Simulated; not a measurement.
# Layer-resolved density of states of three layers of puckered GeS

The density of states of three layers of puckered GeS, projected onto the atoms of each layer (LDA, 10 × 12 k-points in the plane). Symbols along the top name the layers, the dashed line is the valence edge. The brightest or darkest 1 % of values share one colour.

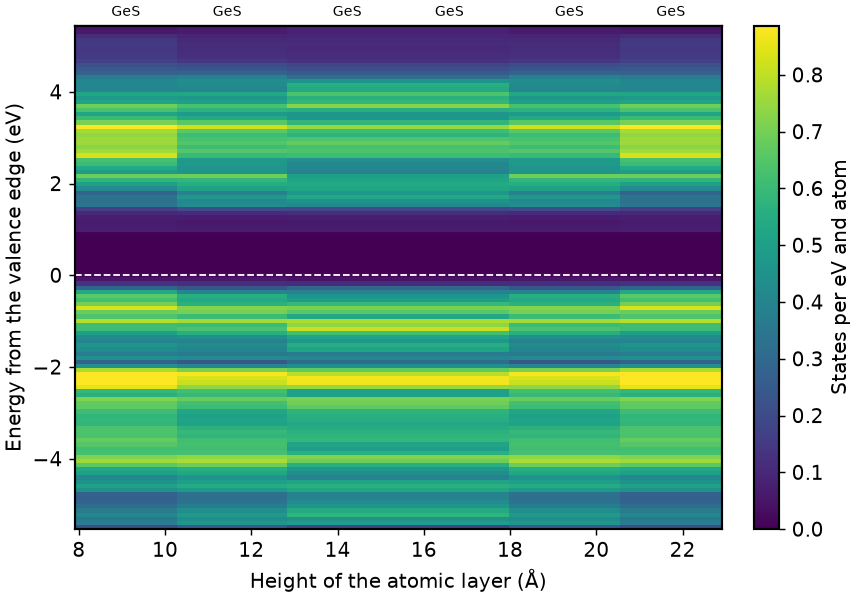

On this mesh of k-points the gap is 0.91 eV, and no layer has states in it. Whether such a sheet can be made isn't tested here.

Values given without a source come from calculations.

The run (SCF, bands and DOS, LDA, GeS, 12 atoms, k-mesh 10×12×1, cutoff 420 eV) took 65 s on 4 threads of Intel Xeon Platinum 8559C (Emerald Rapids), shared host.
